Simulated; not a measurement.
# States layer by layer in black phosphorene bilayer

The density of states of black phosphorene bilayer, projected onto the atoms of each layer (PBEsol-D3(BJ), 10 × 14 k-points in the plane). Symbols along the top name the layers, the dashed line is the Fermi level. The brightest or darkest 1 % of values share one colour.

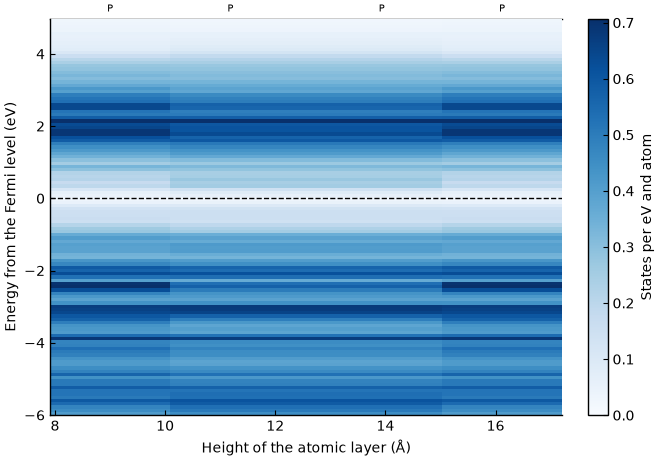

Within 1 eV of the Fermi level the P layers at 11.2 and 13.9 Å have the most states, 0.18 per eV and atom, and the P layers at 9.0 and 16.1 Å the fewest, 0.17.

Values given without a source come from calculations.

Cost of the run (SCF, bands and DOS, PBEsol-D3(BJ), P, 8 atoms, k-mesh 10×14×1, cutoff 420 eV): 1.8 min of wall time on 2 threads of Intel Xeon Platinum 8375C at 2.90GHz (Ice Lake), shared host.
